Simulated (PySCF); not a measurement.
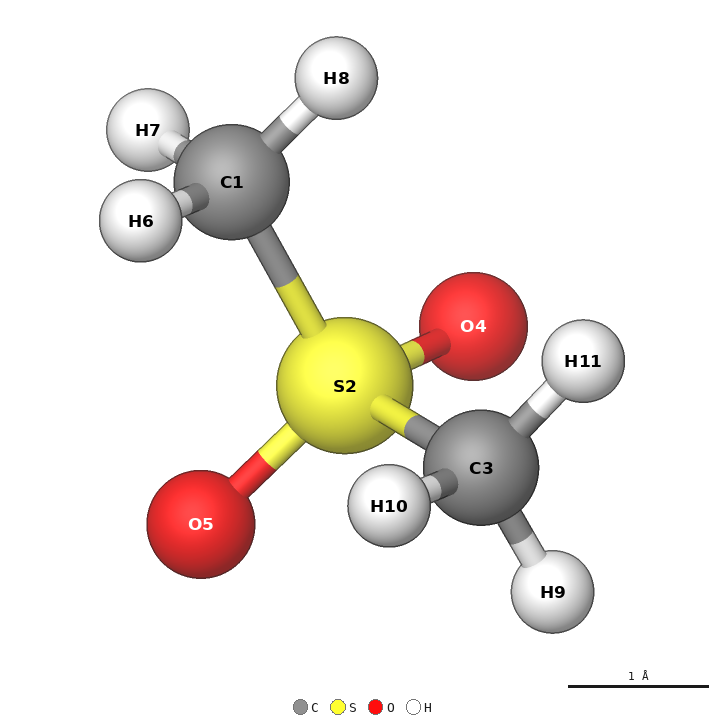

Numbered structure. Computed geometry: PBE0-D3(BJ)/def2-SVP optimisation. No frequency run is at hand to confirm it as a minimum.

What are the angles C1–S2–C3, C1–S2–O4, O4–S2–O5, S2–C1–H7, S2–C1–H6?

| angle | degrees |
| --- | --- |
| C1–S2–C3 | 104.1 |
| C1–S2–O4 | 107.8 |
| O4–S2–O5 | 120.8 |
| S2–C1–H7 | 104.7 |
| S2–C1–H6 | 109.6 |

The PBE0-D3(BJ)/def2-SVP geometry optimisation behind this (11 atoms in its input) needed 16 s of wall time on one thread (processor not recorded).
